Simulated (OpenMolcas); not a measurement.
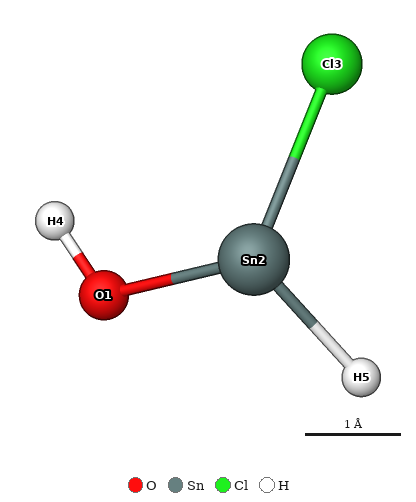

Fig. 1: The structure (ball-and-stick view, seen at a tilt; atoms are numbered from 1 in the order of the input). Sticks mark near contacts.

Single-point calculation of SnH₂ClO (part 1 of 2)

System: SnH₂ClO, multiplicity 2.
Method: CASPT2/ANO-RCC-VDZ, DKH2 (OpenMolcas 26.06).

Some settings of this run were made unusual or wrong on purpose. The geometry comes from this level: PBE0-D4/def2-TZVP.

### The input
```
* ClH2OSn CASPT2
>>> EXPORT MOLCAS_PRINT=2
&GATEWAY
BasisSet
O.ANO-RCC-VDZ....
O1 -1.283600 0.069700 -0.537300 angstrom
End of Basis
BasisSet
Sn.ANO-RCC-VDZ....
Sn2 0.678700 0.118800 -0.475700 angstrom
End of Basis
BasisSet
Cl.ANO-RCC-VDZ....
Cl3 1.263300 -1.237700 1.355600 angstrom
End of Basis
BasisSet
H.ANO-RCC-VDZ....
H4 -1.653300 -0.790500 -0.318200 angstrom
H5 1.044700 1.766200 -0.065800 angstrom
End of Basis
RICD
&SEWARD
Relativistic
R02E00
&RASSCF
FileOrb
$CurrDir/step2.RasOrb
Spin
2
Nactel
5 0 0
Inactive
36
Ras2
5
OrbListing
Nothing
OrbAppear
Compact
&CASPT2
Shift
5
```

Machine: 1 thread of Arm Neoverse V2, 24 GiB of memory available, shared host.

Run as:
```bash
export MOLCAS_MEM=1860
pymolcas step18.input > step18.log
```

### The program's output
```
--- Start Module: gateway ---

                                              &GATEWAY

                       available to each process: 1.9 GB of memory, 1 thread

++    Symmetry information:
      ---------------------

                    Character Table for C1

                             E
                    a        1  x, y, xy, Rz, z, xz, Ry, yz, Rx, I
--

++    Basis set information:
      ----------------------

      Basis set label: O.ANO-RCC...3S2P.

      Electronic valence basis set:
      ------------------
      Associated Effective Charge   8.000000 au
      Associated Actual Charge      8.000000 au
      Nuclear Model: Point charge

      Shell  nPrim  nBasis  Cartesian Spherical Contaminant
         s      14       3        X
         p       9       2        X

      Basis set label: SN.ANO-RCC...6S5P2D.

      Electronic valence basis set:
      ------------------
      Associated Effective Charge  50.000000 au
      Associated Actual Charge     50.000000 au
      Nuclear Model: Point charge

      Shell  nPrim  nBasis  Cartesian Spherical Contaminant
         s      22       6        X
         p      19       5        X
         d      13       2                 X

      Basis set label: CL.ANO-RCC...4S3P.

      Electronic valence basis set:
      ------------------
      Associated Effective Charge  17.000000 au
      Associated Actual Charge     17.000000 au
      Nuclear Model: Point charge

      Shell  nPrim  nBasis  Cartesian Spherical Contaminant
         s      17       4        X
         p      12       3        X

      Basis set label: H.ANO-RCC...2S.

      Electronic valence basis set:
      ------------------
      Associated Effective Charge   1.000000 au
      Associated Actual Charge      1.000000 au
      Nuclear Model: Point charge

      Shell  nPrim  nBasis  Cartesian Spherical Contaminant
         s       8       2        X
--

++    Molecular structure info:
      -------------------------

                    ************************************************
                    **** Cartesian Coordinates / bohr, angstrom ****
                    ************************************************

     Center  Label                x              y              z                     x              y              z
        1      O1              -2.425652       0.131714      -1.015350             -1.283600       0.069700      -0.537300
        2      SN2              1.282557       0.224499      -0.898943              0.678700       0.118800      -0.475700
        3      CL3              2.387291      -2.338914       2.561713              1.263300      -1.237700       1.355600
        4      H4              -3.124284      -1.493829      -0.601311             -1.653300      -0.790500      -0.318200
        5      H5               1.974197       3.337634      -0.124344              1.044700       1.766200      -0.065800

                    ***************************************
                    *    InterNuclear Distances / bohr    *
                    ***************************************

               1 O1            2 SN2           3 CL3           4 H4            5 H5
    1 O1       0.000000
    2 SN2      3.711196        0.000000
    3 CL3      6.485661        4.446084        0.000000
    4 H4       1.817114        4.739355        6.410643        0.000000
    5 H5       5.516384        3.281764        6.293548        7.040244        0.000000

                    *******************************************
                    *    InterNuclear Distances / angstrom    *
                    *******************************************

               1 O1            2 SN2           3 CL3           4 H4            5 H5
    1 O1       0.000000
    2 SN2      1.963881        0.000000
    3 CL3      3.432064        2.352766        0.000000
    4 H4       0.961575        2.507959        3.392366        0.000000
    5 H5       2.919145        1.736635        3.330402        3.725537        0.000000
--

            Nuclear Potential Energy            357.06430627 au

--- Stop Module: gateway /rc=_RC_ALL_IS_WELL_ ---
--- Module gateway spent 3 seconds ---

--- Start Module: seward ---

                                              &SEWARD

                       available to each process: 1.9 GB of memory, 1 thread

               SEWARD will generate:
                  Multipole Moment integrals up to order  2
                  Kinetic Energy integrals
                  Nuclear Attraction integrals (point charge)
                  One-Electron Hamiltonian integrals
                  Velocity integrals
                  Relativistic Douglas-Kroll-Hess integrals:
                    - Parametrization         : EXP
                    - DKH order of Hamiltonian: 2
                    - DKH order of Properties : 0
                         - multipole moment operators
                         - electric potential operators
                         - contact operators
                  Orbital angular momentum around (  1.1413  -0.2945  -0.2035 )
                  Velocity quadrupole around (  1.1413  -0.2945  -0.2035 )
                  Atomic mean-field integrals
                  RI decomposed two-electron repulsion integrals stored Cholesky style
                   - acCD auxiliary basis
                   - CD Threshold:   1.00E-04

                   Integrals are discarded if absolute value <: 1.00E-14
                   Integral cutoff threshold is set to       <: 1.00E-16

            Nuclear Potential Energy            357.06430627 au

      Basis set specifications :
      Symmetry species         a
      Basis functions           57

--- Stop Module: seward /rc=_RC_ALL_IS_WELL_ ---
--- Module seward spent 1 second ---

--- Start Module: rasscf ---

                                              &RASSCF

                       available to each process: 1.9 GB of memory, 1 thread

      Header of the ONEINT file:
      --------------------------

      OrdInt status: non-squared

      Cartesian coordinates in angstrom:
      -----------------------------------------------------
      No.  Label        X            Y            Z
      -----------------------------------------------------
       1   O1        -1.28360000   0.06970000  -0.53730000
       2   SN2        0.67870000   0.11880000  -0.47570000
       3   CL3        1.26330000  -1.23770000   1.35560000
       4   H4        -1.65330000  -0.79050000  -0.31820000
       5   H5         1.04470000   1.76620000  -0.06580000
      -----------------------------------------------------
      Nuclear repulsion energy =  357.06430627

++    Wave function specifications:
      -----------------------------

      Number of closed shell electrons          72
      Number of electrons in active shells       5
      Max number of holes in RAS1 space          0
      Max nr of electrons in RAS3 space          0
      Number of inactive orbitals               36
      Number of active orbitals                  5
      Number of secondary orbitals              16
      Spin quantum number                      0.5
      State symmetry                             1
--

++    Orbital specifications:
      -----------------------

      Symmetry species                           1
                                                 a
      Frozen orbitals                            0
      Inactive orbitals                         36
      Active orbitals                            5
      RAS1 orbitals                              0
      RAS2 orbitals                              5
      RAS3 orbitals                              0
      Secondary orbitals                        16
      Deleted orbitals                           0
      Number of basis functions                 57
--

++    CI expansion specifications:
      ----------------------------

      Number of CSFs                            75
      Number of determinants                   100
      Number of root(s) required                 1
      Root chosen for geometry opt.              1
      CI root used                               1

      highest root included in the CI            1
      max. size of the explicit Hamiltonian     75
--

++    Optimization specifications:
      ----------------------------

      RASSCF algorithm: LK RI/DF
      Maximum number of macro iterations       200
      Maximum number of SX iterations          100
      Threshold for RASSCF energy            1.000E-08
      Threshold for max MO rotation          1.000E-01
      Threshold for max BLB element          1.000E-04
      Level shift parameter                  5.000E-01
      Make Quasi-Newton update
--

      The MO-coefficients are taken from the file:
      step2.RasOrb
      Title: RASSCF average (pseudo-natural) orbitals

      Total molecular charge    0.00

      ************************************************************************************************************************
      *                                            Wave function control section                                             *
      ************************************************************************************************************************

                                         RASSCF iterations: Energy and convergence statistics
                                         ----------------------------------------------------

          iter iter root      energy       change     param      element    value   shift minimum  type update hh:mm:ss
 Nr of preliminary CI iterations:   1
      Total energies have been shifted. Add                -6000.00 au
        1   1    4    1  -709.47783172    0.00E+00  -2.19E-05   38  42 1  5.01E-06   0.24   0.00    SX    NO    0:00:00
        2   1    4    1  -709.47783172   -2.46E-10   1.81E-05   38  42 1  3.24E-06   0.24   0.00    SX    NO    0:00:00
        3   1    3    1  -709.47783172   -2.35E-10  -1.46E-05   38  42 1  2.20E-06   0.24   0.00    SX    NO    0:00:00
        4   1    3    1  -709.47783172   -7.29E-10  -1.17E-05   38  42 1  1.50E-06   0.24   0.00    SX    NO    0:00:00
      Convergence after  4 iterations
        5   1    3    1  -709.47783172   -1.04E-10  -1.17E-05   38  42 1  1.04E-06   0.24   0.00    SX    NO    0:00:00

      ************************************************************************************************************************
                                                      Wave function printout:
                       occupation of active orbitals, and spin coupling of open shells (u,d: Spin up or down)
      ************************************************************************************************************************

      Note: transformation to natural orbitals
      has been made, which may change the order of the CSFs.
```

Timing: the OpenMolcas run behind this (5 atoms in its input) needed 6.9 s of wall time on one thread of Arm Neoverse V2. The machine was shared, so the time is rough.
